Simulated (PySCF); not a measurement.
## Run report: C4H8Ge, core-level calculation

- system: C4H8Ge
- method: delta-SCF UKS SCAN, pcX-1 on the ionised atom, pcseg-1 elsewhere, spin-free X2C (PySCF 2.14.0)

Figures and captions count atoms from 1; the log counts them from 0 in places.

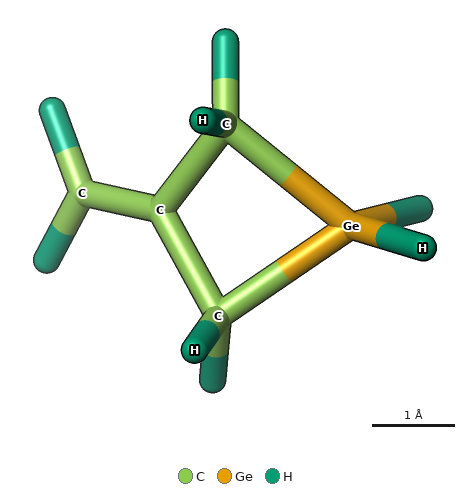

**Figure 1.** The structure (stick view, seen at a tilt). Sticks mark near contacts.

**Results in brief**

```tsv
quantity	value
outcome	converged
hardware	1 CPU thread, shared host
wall time	19 s
peak memory	0.44 GiB
```

The core-hole state is spin-contaminated.

**Input file**
```
{"job": {"kind": "xps", "basis": "pcX-1"}, "charge": 0, "multiplicity": 1}
C      1.916919    -0.267012     0.436965
C      0.706434    -0.052172    -0.085732
C     -0.073810     1.247501    -0.081838
Ge    -1.686871     0.121573     0.188394
C     -0.296025    -1.095551    -0.536565
H      2.515174     0.556273     0.836935
H      2.343490    -1.272967     0.483783
H     -0.132357     1.693960    -1.089683
H      0.248371     2.014052     0.635100
H     -2.946832     0.403064    -0.653335
H     -2.047726    -0.130655     1.661800
H     -0.141975    -2.117899    -0.167474
H     -0.400469    -1.116985    -1.635289
```

The first line tells a small driver script what to run in PySCF; the rest is the geometry in Å.

Run as:
```bash
OMP_NUM_THREADS=1 python <driver script> task.json out
```

**What the program printed**
```
ground state, core basis on atom 0 (C), 133 functions
  cycle   1  E = -2251.00774835  |g| = 5.20e-01
  cycle   2  E = -2250.88875494  |g| = 7.91e-01
  cycle   3  E = -2251.08229863  |g| = 8.00e-02
  cycle   4  E = -2251.08363606  |g| = 6.13e-02
  cycle   5  E = -2251.08455922  |g| = 1.34e-02
  cycle   6  E = -2251.08462821  |g| = 2.70e-03
  cycle   7  E = -2251.08463080  |g| = 8.69e-04
  cycle   8  E = -2251.08462992  |g| = 1.82e-04
  E(ground) = -2251.22386866 Eh
hole in C 1s of atom 0
  cycle   1  E = -2239.86071072  |g| = 1.50e+00
  cycle   2  E = -2239.08533484  |g| = 1.83e+00
  cycle   3  E = -2240.37098522  |g| = 3.85e-01
  cycle   4  E = -2240.42496853  |g| = 1.84e-01
  cycle   5  E = -2240.44302123  |g| = 5.51e-02
  cycle   6  E = -2240.44446180  |g| = 1.15e-02
  cycle   7  E = -2240.44454658  |g| = 4.30e-03
  cycle   8  E = -2240.44456597  |g| = 2.26e-03
  cycle   9  E = -2240.44456899  |g| = 1.79e-03
  cycle  10  E = -2240.44457208  |g| = 5.25e-04
  cycle  11  E = -2240.44457282  |g| = 1.59e-04
  E(ion) = -2240.58320557 Eh   <S^2> = 0.7780   hole on atom = 1.000   binding energy = 289.547 eV
ground state, core basis on atom 1 (C), 133 functions
  cycle   1  E = -2251.08478146  |g| = 5.77e-02
  cycle   2  E = -2251.08164449  |g| = 1.21e-01
  cycle   3  E = -2251.08555266  |g| = 1.08e-02
  cycle   4  E = -2251.08557943  |g| = 5.47e-03
  cycle   5  E = -2251.08558701  |g| = 9.22e-04
  cycle   6  E = -2251.08558698  |g| = 1.94e-04
  E(ground) = -2251.22474110 Eh
hole in C 1s of atom 1
  cycle   1  E = -2239.82790620  |g| = 1.52e+00
  cycle   2  E = -2238.77443453  |g| = 2.05e+00
  cycle   3  E = -2240.26909452  |g| = 5.45e-01
  cycle   4  E = -2240.34335158  |g| = 3.34e-01
  cycle   5  E = -2240.40636774  |g| = 8.16e-02
  cycle   6  E = -2240.41032626  |g| = 1.62e-02
  cycle   7  E = -2240.41062137  |g| = 1.08e-02
  cycle   8  E = -2240.41083488  |g| = 7.45e-03
  cycle   9  E = -2240.41101971  |g| = 5.29e-03
  cycle  10  E = -2240.41110738  |g| = 3.23e-03
  cycle  11  E = -2240.41114117  |g| = 1.05e-03
  cycle  12  E = -2240.41114069  |g| = 4.41e-04
  E(ion) = -2240.54940171 Eh   <S^2> = 0.8568   hole on atom = 1.000   binding energy = 290.491 eV
ground state, core basis on atom 2 (C), 133 functions
  cycle   1  E = -2251.08423556  |g| = 4.50e-02
  cycle   2  E = -2251.08334961  |g| = 7.22e-02
  cycle   3  E = -2251.08466272  |g| = 1.14e-02
  cycle   4  E = -2251.08468727  |g| = 6.62e-03
  cycle   5  E = -2251.08470077  |g| = 1.03e-03
  cycle   6  E = -2251.08470222  |g| = 2.80e-04
  E(ground) = -2251.22346949 Eh
hole in C 1s of atom 2
  cycle   1  E = -2239.84041579  |g| = 1.51e+00
  cycle   2  E = -2238.92628895  |g| = 1.94e+00
  cycle   3  E = -2240.32297885  |g| = 4.54e-01
  cycle   4  E = -2240.34857711  |g| = 3.66e-01
  cycle   5  E = -2240.42252825  |g| = 7.22e-02
  cycle   6  E = -2240.42479251  |g| = 2.71e-02
  cycle   7  E = -2240.42521595  |g| = 5.84e-03
  cycle   8  E = -2240.42523765  |g| = 2.44e-03
  cycle   9  E = -2240.42524480  |g| = 1.46e-03
  cycle  10  E = -2240.42524948  |g| = 9.48e-04
  cycle  11  E = -2240.42525279  |g| = 7.61e-04
  cycle  12  E = -2240.42525731  |g| = 6.12e-04
  cycle  13  E = -2240.42526213  |g| = 4.38e-04
  E(ion) = -2240.56298098 Eh   <S^2> = 0.7715   hole on atom = 1.000   binding energy = 290.087 eV
```

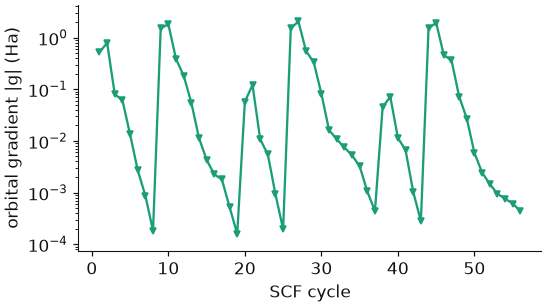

**Figure 2.** Convergence of the self-consistent field: orbital gradient |g| against the SCF cycle. All cycles printed in the log are drawn one after another.

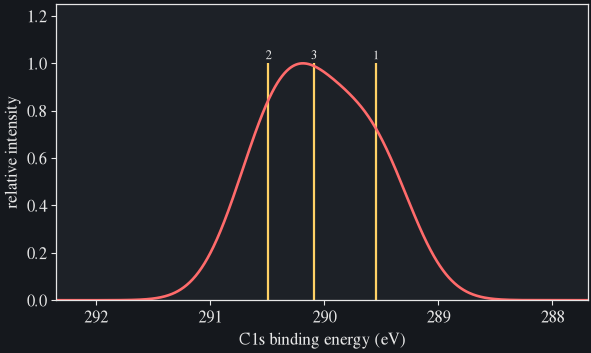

**Figure 3.** C1s binding energies by ΔSCF of the atoms computed, labelled by atom number, with a Gaussian envelope of 0.8 eV full width. They run from 289.55 eV (atom 1) to 290.49 eV (atom 2).

Hardware: one thread of Arm Neoverse V1. The machine was shared with other jobs.
